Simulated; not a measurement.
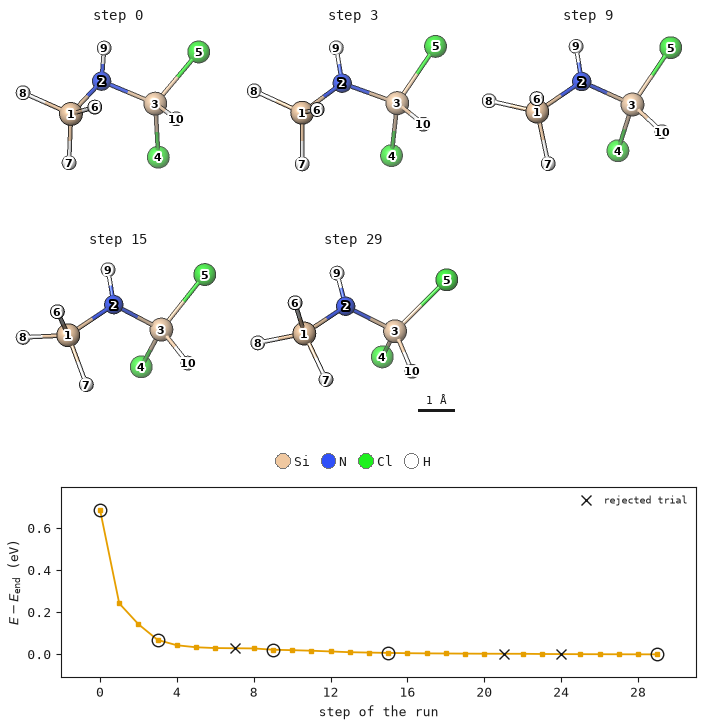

Frames of a relaxation of Si₂NH₅Cl₂ (coarse preliminary run), marked on the history of the run. Style: ball-and-stick. Shown at a tilt.

The start comes from a force field.

Method: RKS PBE-D4/def2-SVP.

Input file:
```yaml
crystal:
  periodic: [false, false, false]
  atoms:
    - {symbol: Si, position_ang: [-0.635100, 0.043100, 1.343900]}
    - {symbol: N, position_ang: [-0.222300, 0.825200, -0.109000]}
    - {symbol: Si, position_ang: [0.422000, -0.258000, -1.200200]}
    - {symbol: Cl, position_ang: [-0.930600, -1.308300, -2.258700]}
    - {symbol: Cl, position_ang: [1.565700, 0.755000, -2.544600]}
    - {symbol: H, position_ang: [0.642800, -0.368400, 1.972600]}
    - {symbol: H, position_ang: [-1.534500, -1.059600, 1.080600]}
    - {symbol: H, position_ang: [-1.266400, 1.072000, 2.210000]}
    - {symbol: H, position_ang: [0.421800, 1.555000, 0.063100]}
    - {symbol: H, position_ang: [1.361800, -1.195400, -0.494300]}
basis:
  gaussian: {orbitals: def2-SVP}
hamiltonian: {xc: pbe, dispersion: d4}
relax: {f_tol: 0.03, max_steps: 200}
```

Launched with:
```bash
dft run in.yaml --threads 4 --pin off --events-out ev --progress --plain --max-ram 10444MiB
```

### What happens along the run?

H7 moves most after the best rigid fit: 1.31 Å. Largest moves by element: H 1.31 Å, Cl 1.06 Å, N 0.42 Å, Si 0.31 Å. Among the contacts that change: Si1–Si3 2.771 → 3.135 Å, Si3–Cl4 2.013 → 2.081 Å, Si1–N2 1.701 → 1.765 Å, N2–Si3 1.667 → 1.727 Å. Bond angles that change, for instance: Si1–N2–Si3 110.7° → 127.7°, N2–Si1–H8 106.4° → 112.5°, Si1–N2–H9 110.4° → 116.4°. After 26 accepted moves (29 points after the start) the energy has fallen by 0.687 eV. The largest force component goes from 2 to 0.024 eV/Å. The line search rejected the trial steps at points 7, 21, 24 of the run, counted from 0. The forces were under the threshold at step 22 (counted from 0), but the run went on from there. From step 0 to 3: H6 moves most (0.45 Å), energy −0.619 eV. From step 3 to 9: H6 moves most (0.53 Å), energy −0.047 eV. From step 9 to 15: H7 moves most (0.46 Å), energy −0.015 eV. From step 15 to 29: Cl4 moves most (0.47 Å), energy −0.007 eV.

The run behind this (10 atoms in its input) took 37 s (wall time) on 4 threads of Intel Xeon Platinum 8175M. The host was shared with other jobs. The program was a development build.
